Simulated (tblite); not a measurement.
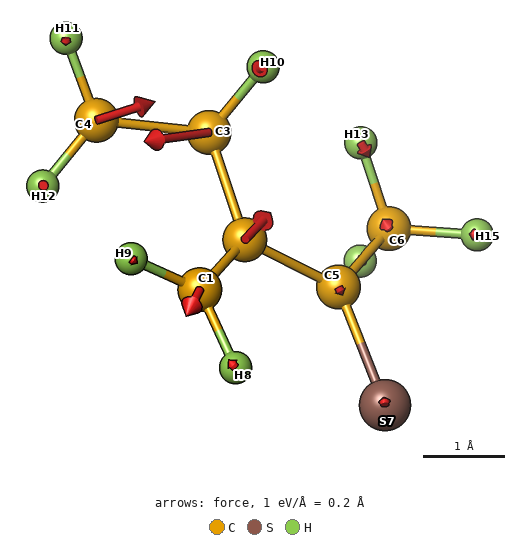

Starting geometry of C$_{6}$H$_{8}$S (charge +1, multiplicity 2) with the computed forces as red arrows. The picture is a ball-and-stick view, seen at a tilt.

Level of theory: GFN2-xTB geometry optimisation, gas phase (tblite 0.8.0). 

Q: Is this structure relaxed? If not, where do the atoms go?

A: It isn't relaxed: the largest force vector, on a C atom, is 6.11 eV/Å. The final displacements have little in common with the starting forces (cosine between the two patterns 0.15). The atom that moves furthest after the best rigid fit is an H atom (1.14 Å). By element the largest moves are H 1.14 Å, S 1.07 Å, C 0.33 Å. Some distances before and after: C–C 1.468 → 1.338 Å, C–C 1.302 → 1.349 Å, C–C 1.501 → 1.455 Å, C–H 1.129 → 1.090 Å. Among the angles between lasting bonds that change: C–C–C 106.5° → 123.4°, C–C–H 116.1° → 122.2°, C–C–H 105.8° → 111.2°. Among other motions, groups turn about C–C by about 40°, C–C by about 20°. After 156 geometry steps the energy has fallen by 1.385 eV. The run took 0.82 s on 1 thread of Arm Neoverse V2, on a shared host.
